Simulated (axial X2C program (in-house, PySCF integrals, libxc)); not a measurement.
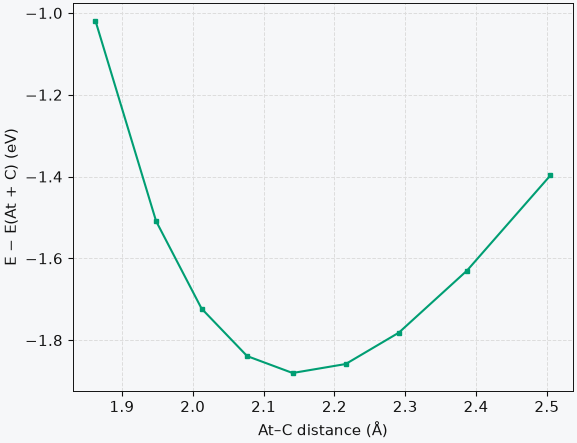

Figure 1. Energy at 9 bond lengths, for one set of occupations held fixed; the line joins the points. A polynomial of degree 6 through 9 points gives rₑ = 2.153 Å, ωₑ = 555.1 cm⁻¹, ωₑxₑ = 3.1 cm⁻¹ and Bₑ = 0.3203 cm⁻¹. The minimum lies 1.88 eV below At + C, each computed as one determinant at the same level.

Run report: AtC, relativistic diatomic calculation

- system: AtC, single determinant with Ω = 3/2 (not the lowest found).
- method: PBE0, two-component X2C with atomic mean-field Coulomb and Gaunt terms, At dyall-cv3z, C dyall-v3z (cores contracted) (axial X2C program (in-house, PySCF integrals, libxc))

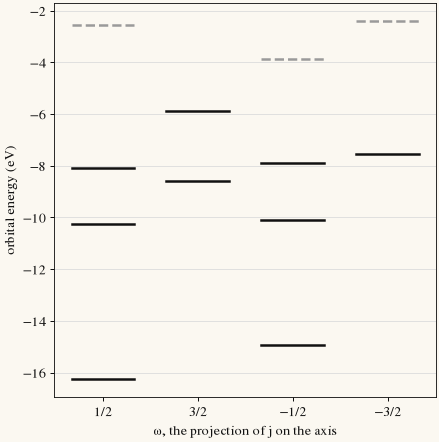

Figure 2. Orbital energies near the frontier at 2.14 Å, filled (solid) and empty (dashed). The highest filled spinor (3/2; 52 % At p, 43 % C p) lies at −5.87 eV, the lowest empty one (−1/2; 78 % C p, 15 % At p) at −3.89 eV.

Input and output of the run follow.

### Input file
```
{"zs": [85, 6], "q": 0, "bas": ["dyall-cv3z", "dyall-v3z"], "levels": ["PBE0", "HF", "LDA"], "cc": true, "r0": 2.22, "thr": -1.0, "nmax": 90, "npts": 10, "nst": 2, "ntry": 6}
```

The line is the task of a batch: nuclear charges, charge, bases, the levels to run, a first guess of the distance and further settings. This report covers PBE0 with spin-orbit coupling. The log is that of the reference distance 2.141 Å, started from orbitals converged before.

The run was one of a batch that the task file lists, launched with:
```bash
python <driver script> task.json out
```

### The program's output
```
two-component X2C + atomic mean field  PBE0
basis functions 190  fitting functions 1075  grid points 5077
iter        total energy     max residual
   1     -22922.608638737     5.14e-05
   2     -22922.608638738     2.68e-06
converged
one-electron -31507.02500543  Coulomb 8907.67733132  exact exchange -104.95325069  xc functional -321.38899530  nuclear repulsion 126.05342250  atomic mean-field constant -22.97214113
```

### The points of the curve

| R (Å) | E (hartree) | dipole (D; origin at the first atom, positive when the second is positive) | highest filled (eV) | lowest empty (eV) |
| --- | --- | --- | --- | --- |
| 1.863 | −22922.576994 | −2.83 | −5.25 | −3.34 |
| 1.948 | −22922.594996 | −2.57 | −5.45 | −3.51 |
| 2.013 | −22922.602853 | −2.36 | −5.59 | −3.64 |
| 2.077 | −22922.607119 | −2.15 | −5.73 | −3.76 |
| 2.141 | −22922.608639 | −1.94 | −5.87 | −3.89 |
| 2.216 | −22922.607833 | −1.70 | −6.01 | −4.02 |
| 2.291 | −22922.605016 | −1.47 | −6.13 | −4.16 |
| 2.387 | −22922.599434 | −1.19 | −6.26 | −4.32 |
| 2.505 | −22922.590876 | −0.91 | −6.37 | −4.50 |

### Results in brief

- outcome: converged
- bond length rₑ: 2.153 Å
- ωₑ: 555.1 cm⁻¹
- energy at the minimum: −22922.60868 hartree
- depth below the fragments: 1.88 eV
- hardware: 1 thread of AMD EPYC (Zen 5), 24 GiB of memory available, shared host
- wall time: 6.5 s
- peak memory: 0.72 GiB

### Notes

Limits: 9 of the 10 points asked for were kept.
